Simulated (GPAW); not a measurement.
## ZnHBr: property calculation

System: ZnHBr, SMILES [ZnH][Br].
Method: LDA (PW92)/real-space grid, scalar-relativistic datasets (GPAW 26.7.0).

Some settings of this run were made unusual or wrong on purpose. The geometry comes from this level: PBE0-D4/def2-TZVP.

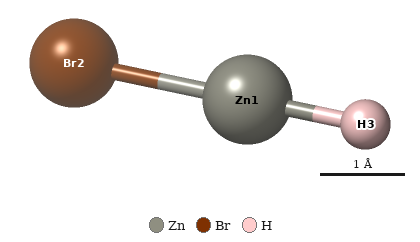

Figure 1. The structure as given in the input (ball-and-stick view, seen at a tilt; atoms are numbered from 1 in the order of the input). Sticks mark near contacts.

The input (run.py):
```python
import numpy as np
from ase.io import read
from ase.units import Debye
from gpaw import GPAW

molecule = read('molecule.xyz')
molecule.center(vacuum=4.5)

calc = GPAW(mode='fd', h=0.6, xc='LDA', maxiter=92, txt='-')
molecule.calc = calc

energy = molecule.get_potential_energy()
print(f'Energy                  {energy:.5f} eV')
forces = molecule.get_forces()
print('Forces (eV/Ang)')
for symbol, f in zip(molecule.symbols, forces):
    print(f'{symbol:2} {f[0]:9.4f} {f[1]:9.4f} {f[2]:9.4f}')
dipole = molecule.get_dipole_moment() / Debye
print(f'Dipole: {np.linalg.norm(dipole):.3f} D')
homo, lumo = calc.get_homo_lumo()
print(f'HOMO: {homo:.3f} eV')
print(f'LUMO: {lumo:.3f} eV')
print(f'Gap: {lumo - homo:.3f} eV')
```

File molecule.xyz:
```
3

Zn    -0.193800    -0.111300    -0.118200
Br     1.589400     0.729900     0.948500
H     -1.406500    -0.683300    -0.843500
```

Launch command:
```bash
OMP_NUM_THREADS=1 python run.py
```

The program's output:
```
__  _  _
 | _ |_)|_||  |
 |__||  | ||/\| - 26.7.0

units:  Angstrom and eV
cores:  1
OpenMP: False

Versions:
  Python: 3.12.14
  ASE:    3.29.0
  Numpy:  2.5.5
  Scipy:  1.18.1
  Libxc:  7.0.0

        _gpaw.cpython-312-x86_64-linux-gnu.so

Input parameters:
  mode=FD(),
  h=0.6,
  maxiter=92,
  xc=XC(name='LDA')

Diagonalizing LCAO Hamiltonian
Converting LCAO to fd mode
       .----------------------------.
      /|                            |
     / |                            |
    /  |                            |
   /   |                            |
  /    |                            |
 *     |                            |
 |     |                            |
 |     |               Br           |
 |     |                            |
 |     |          Zn                |
 |     |      H                     |
 |     |                            |
 |     .----------------------------.
 |    /                            /
 |   /                            /
 |  /                            /
 | /                            /
 |/                            /
 *----------------------------*

Atoms  # Å, Bohr magnetons
|   | symbol |        x |        y |        z |    initial magnetic moments |
|---|--------|----------|----------|----------|-----------------------------|
| 0 |     Zn | 5.712700 | 5.072000 | 5.225300 | ( 0.0000,  0.0000,  0.0000) |
| 1 |     Br | 7.495900 | 5.913200 | 6.292000 | ( 0.0000,  0.0000,  0.0000) |
| 2 |      H | 4.500000 | 4.500000 | 4.500000 | ( 0.0000,  0.0000,  0.0000) |

Unit cell  # Å
| periodic |         x |         y |         z |   lengths |    angles |
|----------|-----------|-----------|-----------|-----------|-----------|
|       no | 11.995900 |  0.000000 |  0.000000 | 11.995900 | 90.000000 |
|       no |  0.000000 | 10.413200 |  0.000000 | 10.413200 | 90.000000 |
|       no |  0.000000 |  0.000000 | 10.792000 | 10.792000 | 90.000000 |

Number of symmetries: 1
Symmetry operations  # r_c * U_cc + t_c -> r_c
|   | kind |            matrix            |
|---|------|------------------------------|
| 0 |  E   |  1, 0, 0,  0, 1, 0,  0, 0, 1 |

BZ-sampling:
  Number of BZ points: 1
  Number of IBZ points: 1

  Monkhorst-Pack size: [1, 1, 1]
  Monkhorst-Pack shift: [0, 0, 0]

K-points  # in reciprocal-cell coordinates
|   |                                coordinates |     weight |
|---|--------------------------------------------|------------|
| 0 | (  0.00000000,   0.00000000,   0.00000000) | 1.00000000 |

Uniform wave function grid shape: (np.int64(19), np.int64(15), np.int64(15))
Spin-components: 1 (collinear spins)
Bands:           14
Projectors:      14
Spin-degeneracy: 2
Datatype:        float64

  Storage: CPU
  Wave functions: 478_800 bytes (478_800 per core)

Parallelization:
  kpt:    1
  domain: 1
  band:   1

Density:
  Valence electrons: 20.0
  Components: 1
  Grid points: [20 16 16]
  Charge: 0.0  # |e|

Potential:
  Grid points: [20 16 16]

species:
  Zn:
    name:    Zinc
    Z:       30.0
    valence: 12
    core:    18
    charge:  0.0  # [|e|]
    file:    Zn.LDA.gz
    compensation charges:
      type: gauss
      rc: 0.37  # [Å]
      lmax: 2
    cutoffs:
      filter: 2.14  # [Å]
      core: 2.28  # [Å]
    projectors
    | kind |    occ | energy [eV] | rcut [Å] |
    |------|--------|-------------|----------|
    |   4s |  2.000 |      -6.218 |    1.286 |
    |   4p |  0.000 |      -1.230 |    1.270 |
    |   3d | 10.000 |     -10.426 |    1.180 |
    |    s |        |      20.994 |    1.286 |
    |    p |        |      25.981 |    1.270 |
    |    d |        |      16.786 |    1.180 |

    Using partial waves for Zn as LCAO basis

  Br:
    name:    Bromine
    Z:       35.0
    valence: 7
    core:    28
    charge:  0.0  # [|e|]
    file:    Br.LDA.gz
    compensation charges:
      type: gauss
      rc: 0.35  # [Å]
      lmax: 2
    cutoffs:
      filter: 1.98  # [Å]
      core: 2.38  # [Å]
    projectors
    | kind |    occ | energy [eV] | rcut [Å] |
    |------|--------|-------------|----------|
    |   4s |  2.000 |     -20.306 |    1.111 |
    |   4p |  5.000 |      -8.003 |    1.111 |
    |    s |        |       6.906 |    1.111 |
    |    p |        |      19.208 |    1.111 |
    |    d |        |       0.000 |    1.111 |

    Using partial waves for Br as LCAO basis

  H:
    name:    Hydrogen
    Z:       1.0
    valence: 1
    core:    0
    charge:  0.0  # [|e|]
    file:    H.LDA.gz
    compensation charges:
      type: gauss
      rc: 0.15  # [Å]
      lmax: 2
    cutoffs:
      filter: 0.85  # [Å]
      core: 0.53  # [Å]
    projectors
    | kind |    occ | energy [eV] | rcut [Å] |
    |------|--------|-------------|----------|
    |   1s |  1.000 |      -6.353 |    0.476 |
    |    s |        |      20.858 |    0.476 |
    |    p |        |       0.000 |    0.476 |

    Using partial waves for H as LCAO basis

Reference energy: -119612.575050  # eV

eigensolver:
  PPCG
  Converge bands: occupied
  niter=2

density mixing:
  MSR1-Mixer
  Pratt-step length: 0.05
  Maximum mixing coefficient: 0.75
  Old densities: 10
  SVD Regularization: 0.005
  Good broyden scale: 1.0
  Trust region scale: 1.0
  Backstep threshold: 4.0
  History deletion threshold: 6.0
  Fourier metric: weight=20.0, sigma=0.015

occupation numbers:
  # Zero width

FastPoissonSolver using
    Stencil: 6*3+1=19 point O(h^6) finite-difference Laplacian
    FFT axes: []
    FST axes: [np.int64(1), np.int64(2), np.int64(0)]

xc functional:
  name: None
interpolation: tri-quintic # 5. degree polynomial

Initialization done in: 0.381 s

convergence criteria:
- Maximum [total energy] change in last 3 cyles: 0.0005 eV / valence electron
- Maximum integral of absolute [dens]ity change: 0.0001 electrons / valence electron
- Maximum integral of absolute [eigenst]ate change: 4e-08 eV^2 / valence electron
maximum number of iterations: 92

SCF iterations
|iter     |     time |      energy | eigst |  dens |
|---------|----------|-------------|-------|-------|
|iter:   1| 00:00:00 |   17.910587 | +0.83 |       |
|iter:   2| 00:00:00 |   17.564108 | +0.11 | -1.01 |
|iter:   3| 00:00:01 |   18.339801 | -0.57 | -1.04 |
|iter:   4| 00:00:01 |   18.525689 | -1.09 | -1.23 |
|iter:   5| 00:00:01 |   18.593060 | -1.38 | -1.46 |
|iter:   6| 00:00:01 |   18.590881 | -2.09 | -1.88 |
|iter:   7| 00:00:01 |   18.589865c| -2.99 | -2.30 |
|iter:   8| 00:00:01 |   18.589752c| -3.37 | -2.84 |
|iter:   9| 00:00:01 |   18.589711c| -4.04 | -3.40 |
|iter:  10| 00:00:01 |   18.589706c| -4.54 | -3.83 |
|iter:  11| 00:00:01 |   18.589703c| -5.49 | -4.18c|
|iter:  12| 00:00:01 |   18.589703c| -6.21 | -4.71c|
|iter:  13| 00:00:01 |   18.589703c| -6.85 | -5.11c|
|iter:  14| 00:00:01 |   18.589703c| -7.59c| -5.69c|

Converged in 14 steps
SCF loop duration: 0.935 s (0.067 s/step)
Energy contributions relative to reference atoms: (reference = -119612.575050)

Energy contributions:
  Kinetic:          35.116012
  Coulomb:          -9.485506
  Zero:             -1.312869
  External:          0.000000
  Xc:               -5.727934
  Entropy:           0.000000
  Spinorbit:         0.000000
  ----------------------------
  Free energy:      18.589703
  Extrapolated:     18.589703

dipole moment: (-0.289721, -0.335879, -0.052923)  # |e|*Ang

Fermi level: -4.132
Eigenvalues  # (at kpt = [0.000, 0.000, 0.000])
| band index |      eig [eV] | occ [0-2] |
|------------|---------------|-----------|
|          0 |       -19.953 |     2.000 |
|        ... |               |           |
|          2 |       -14.285 |     2.000 |
|          3 |       -14.057 |     2.000 |
|          4 |       -13.031 |     2.000 |
|          5 |       -10.276 |     2.000 |
|          6 |        -8.643 |     2.000 |
|          7 |        -7.265 |     2.000 |
|          8 |        -6.569 |     2.000 |
|          9 |        -6.273 |     2.000 |
|         10 |        -1.990 |     0.000 |
|         11 |        -1.322 |     0.000 |
|         12 |        -0.492 |     0.000 |
|         13 |         0.421 |     0.000 |

Gap: 4.283 eV
Transition (v -> c):
  (s=0, k=0, n=9, [0.00, 0.00, 0.00]) -> (s=0, k=0, n=10, [0.00, 0.00, 0.00])
No difference between direct/indirect transitions
vacuum-level: 0.000  # V
Energy                  18.58970 eV

Forces  # eV/Ang
|        x |         y |         z |
|----------|-----------|-----------|
|  3.73712 |  28.44455 |  79.64386 |  # Zn   0
| -1.16855 |  53.48079 | -90.91969 |  # Br   1
|  3.10361 | -57.16362 | 175.18846 |  # H    2

Force computation time: 0.005  # s
Forces (eV/Ang)
Zn    3.7371   28.4446   79.6439
Br   -1.1686   53.4808  -90.9197
H     3.1036  -57.1636  175.1885
Dipole: 2.146 D
HOMO: -6.273 eV
LUMO: -1.990 eV
Gap: 4.283 eV
```

Outcome:

- outcome: converged
- energy relative to the program's reference atoms: 18.5897 eV
- largest force: 184.305 eV/Å
- HOMO: −6.27 eV
- LUMO: −1.99 eV
- dipole moment: 2.15 D
- hardware: 1 thread of AMD EPYC (Zen 3), 192 GiB of memory available, shared host
- wall time: 2.3 s
- peak memory: 0.12 GiB

Diagnosis:

Some settings of this run were drawn to be unusual or wrong (h set to 0.6 (from 0.2)). It converged; results that depend on the unusual settings are not reference values. On so coarse a grid the energy depends on the position of the molecule, which gives spurious forces.
